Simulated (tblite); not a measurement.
# Frequency calculation, with input and output: PH$_{3}$ (charge +1)

The run: frequency calculation of PH$_{3}$, charge +1, multiplicity 2, SMILES [PH3+]. Method and program: GFN2-xTB harmonic vibrations, gas phase (tblite 0.8.0).

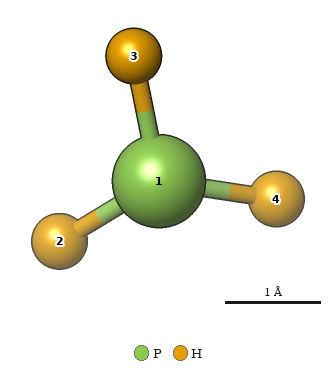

Figure 1. The structure (ball-and-stick view, seen at a tilt; atoms are numbered from 1 in the order of the input). Bond lengths as drawn: H–P 1.39 Å.

**Key numbers**

- outcome: converged
- total energy: −95.4297 eV
- zero-point energy: 13.4000 kcal/mol
- hardware: 1 CPU thread, shared host
- peak memory: 0.39 GiB

**The input**
```
{"job": {"kind": "ir", "xc": "GFN2-xTB", "basis": "xTB"}, "charge": 1, "multiplicity": 2}
P      0.003555     0.005038     0.234481
H     -0.521286     1.237798    -0.124982
H      1.346767    -0.149359    -0.075155
H     -0.788214    -1.074420    -0.128966
```

The first line tells a small driver script what to run in tblite; the rest is the geometry in Å.

Launched with:
```bash
OMP_NUM_THREADS=1 python <driver script> task.json out
```

**The program's output**
```
mode    cm-1     km/mol
  1     630.3     65.69
  2     822.6     12.43
  3     822.8     12.35
  4    2285.5      7.52
  5    2405.8      4.03
  6    2406.5      3.98
ZPE 56.066  H(298)-E 66.740  G(298)-E 1.863 kJ/mol  S 217.60 J/(mol K)
```

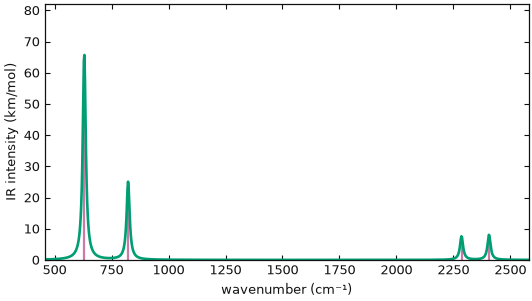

Figure 2. Harmonic infrared spectrum, unscaled: sticks (degenerate modes added up, dark ones marked on the axis) with a Lorentzian envelope of 16 cm⁻¹ full width, scaled to the tallest stick. 6 modes from 630 to 2406 cm⁻¹, none imaginary. The strongest line is at 630 cm⁻¹ (66 km/mol). All modes, in cm⁻¹ (km/mol): 630 (66), 823 (12.4), 823 (12.3), 2286 (7.5), 2406 (4.0), 2406 (4.0).

Run time: a run of the GFN2-xTB harmonic vibrations calculation behind this (4 atoms in its input) took 0.1 s (wall time) on one thread of Intel Xeon Platinum 8259CL. The machine was shared with other jobs.
